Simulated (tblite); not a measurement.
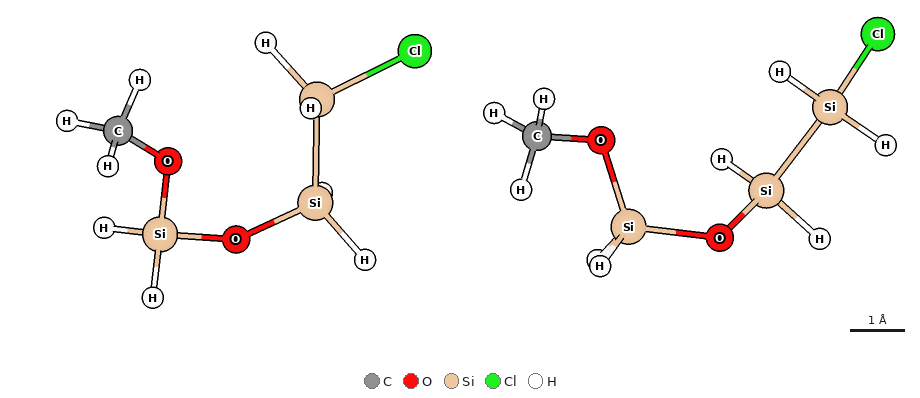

Two geometries of CH9ClO2Si3, drawn at one scale. One is the start of a relaxation, the other its converged end. A ball-and-stick model, seen from a free direction.

These are results of tblite, GFN2-xTB geometry optimisation, gas phase, not measurements. 

Question: Which geometry has the lower energy?

Answer: The left one is the relaxed one. Over 234 geometry steps the energy falls by 1.160 eV. The atom that moves furthest after the best rigid fit is an H atom (2.35 Å). By element the largest moves are H 2.35 Å, O 1.31 Å, Cl 1.07 Å, Si 1.00 Å, C 0.89 Å. Among the contacts that change: O–Si 1.714 → 1.609 Å, O–Si 1.714 → 1.631 Å, O–Si 1.697 → 1.624 Å, Si–Si 2.247 → 2.306 Å. Among the angles between lasting bonds that change: Si–O–Si 113.5° → 144.7°, C–O–Si 111.2° → 127.9°, O–Si–H 114.6° → 103.1°. Among other motions, groups turn about O–Si by about 115°, C–O by about 60°, O–Si by about 60°. The run took 4 s on 1 thread of Intel(R) Xeon(R) Platinum 8259CL CPU @ 2.50GHz, with other jobs on the host.
